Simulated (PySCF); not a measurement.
AlH3: frequency calculation

- system: AlH3
- method: RKS PBE0-D4/def2-TZVP, density fitting (PySCF 2.14.0)

The geometry comes from this level: PBE0-D4/def2-TZVP.

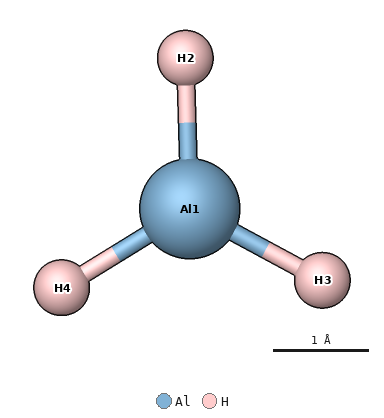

**Figure 1.** The structure (ball-and-stick view, seen at a tilt; atoms are numbered from 1 in the order of the input). Sticks mark near contacts.

The input
```python
import json, numpy as np
from pyscf import gto, scf, dft, mp, cc
EV, BOHR = 27.211386245988, 0.529177210903
mol = gto.M(atom="""
Al -0.490038 -0.926342 -0.040374
H 0.946167 -1.513437 0.288275
H -1.039531 -0.960307 -1.527703
H -1.377221 -0.305709 1.118913
""", basis="def2-tzvp", charge=0, spin=0, max_memory=8670, verbose=0)
def mean_field(mol, dm=None):
    mf = dft.RKS(mol, xc="pbe0").density_fit()
    mf.conv_tol = 1e-9; mf.grids.level = 4
    mf.kernel(dm0=dm)
    if not mf.converged: mf = mf.newton().run(mf.mo_coeff, mf.mo_occ)
    assert mf.converged
    return mf
def d4(mol):
    from pyscf.dispersion.dftd4 import DFTD4Dispersion
    real = gto.M(atom=[(mol.atom_pure_symbol(i), mol.atom_coord(i)) for i in range(4)], unit='B', charge=mol.charge, spin=None, basis='def2-svp', verbose=0)
    r = DFTD4Dispersion(real, xc="pbe0", atm=True).get_dispersion(grad=True); return r["energy"], r["gradient"]
def energy_and_gradient(mol, dm=None):
    mf = mean_field(mol, dm); e, g = d4(mol)
    return mf, (mf.e_tot + e) * EV, (mf.nuc_grad_method().kernel()[:4] + g) * EV / BOHR
out = {}
from pyscf.hessian import thermo
mf = mean_field(mol); n = mol.natm; h = mf.Hessian().kernel(); x0 = mol.atom_coords()
for i in range(n):
    for a in range(3):
        g = []
        for s in (1, -1):
            x = x0.copy(); x[i, a] += s * 0.005; g.append(d4(mol.set_geom_(x, unit='B', inplace=False))[1])
        h[i, :, a, :] += (g[0] - g[1]) / 0.01
for i in range(n): h[i, i] -= h[i].sum(0)  # translational sum rule: the analytic Hessian lacks the grid's response
w = thermo.harmonic_analysis(mol, h, imaginary_freq=False)['freq_wavenumber']; r = w[w > 0] * 1.239842e-4; T = [298.15, 498.15, 698.15, 898.15]
print("Vibrations: " + " ".join(f"{a:.2f}" for a in w) + f" cm⁻¹, zero-point energy {r.sum() / 2:.6f} eV")
A = [r.sum() / 2 + 8.617333e-5 * t * np.log(1 - np.exp(-r / 8.617333e-5 / t)).sum() for t in T]
out.update(energy=(mf.e_tot + d4(mol)[0]) * EV, converged=True, hessian=(h.transpose(0, 2, 1, 3).reshape(3 * n, -1) * EV / BOHR**2).round(5).tolist(), temperatures=T, free_energy=A)
out['s2'] = mf.spin_square()[0]; out['nelec'] = mol.nelec
print(f"Total energy {out['energy']:.6f} eV, <S^2> {out['s2']:.4f}")
json.dump(out, open("out.json", "w"), default=float)
```

Run as:
```bash
OMP_NUM_THREADS=4 python run.py
```

Output
```
Vibrations: 703.89 788.46 788.74 1923.76 1932.28 1933.04 cm⁻¹, zero-point energy 0.500286 eV
Total energy -6641.744963 eV, <S^2> 0.0000
```

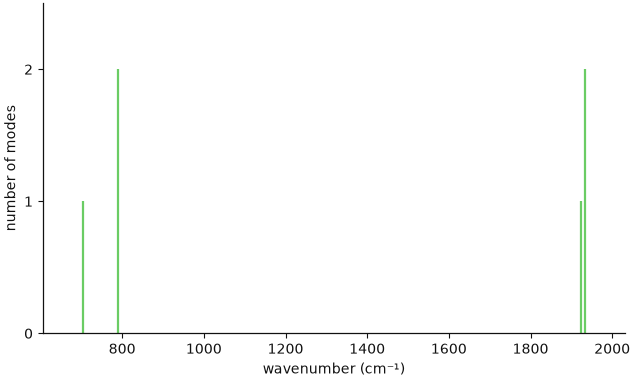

**Figure 2.** Harmonic vibrational wavenumbers from the force constants; neighbouring modes closer than 6 cm⁻¹ are counted in one stick. 6 modes from 704 to 1933 cm⁻¹, none imaginary.

Summary

| quantity | value |
| --- | --- |
| outcome | converged |
| total energy | −6641.7450 eV |
| hardware | 4 threads of Arm Neoverse V2, 23 GiB of memory available, shared host |
| wall time | 7 s (CPU time 22 s) |
| peak memory | 0.77 GiB |
